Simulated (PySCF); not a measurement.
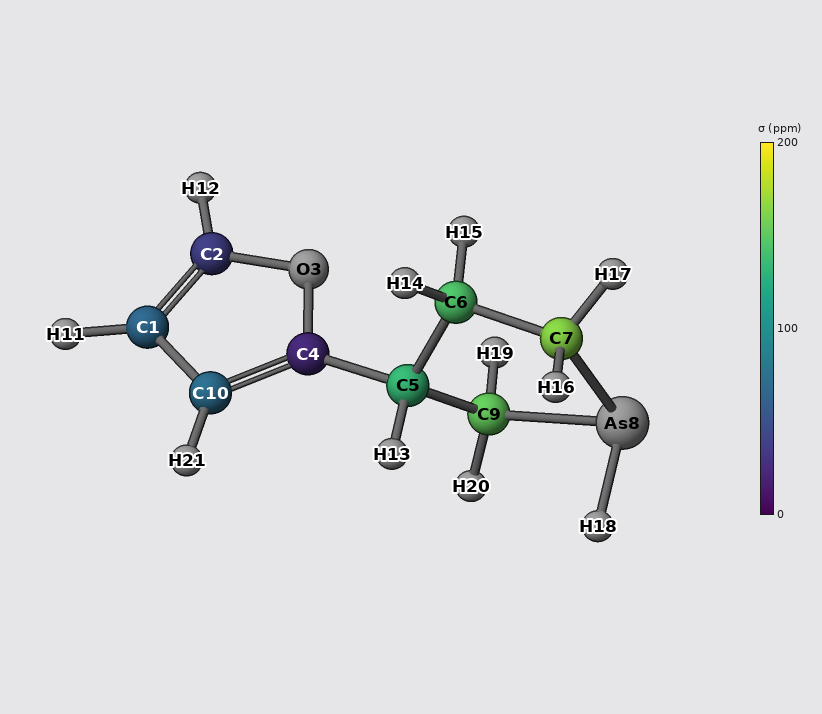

Atoms are coloured by their isotropic NMR shieldings (C only, the others grey). The computed structure is the end point of a PBE0-D3(BJ)/def2-SVP optimisation. No frequency run is at hand to confirm it as a minimum. Level of theory: GIAO mPW1PW91/pcSseg-1 NMR shielding, non-relativistic, gas phase (PySCF 2.14.0).

Question: Which C atom is the most shielded (lowest chemical shift)?

Answer: C7 (164.4 ppm).

Question: Which C atom is the least shielded (highest chemical shift)?

Answer: C4 (23.5 ppm).

Question: How wide is the range of C shifts?

Answer: 140.9 ppm.

List the isotropic NMR shieldings of the C atoms.

```csv
atom,σ (ppm)
C1,67.4
C2,38.2
C4,23.5
C5,135.0
C6,145.1
C7,164.4
C9,152.7
C10,72.2
```

Run time: the mPW1PW91/pcSseg-1 NMR shielding run behind this (21 atoms in its input) took 53 s on one thread of Arm Neoverse V2, with a peak memory of 1.3 GiB. The host was shared with other jobs, which can slow a run.
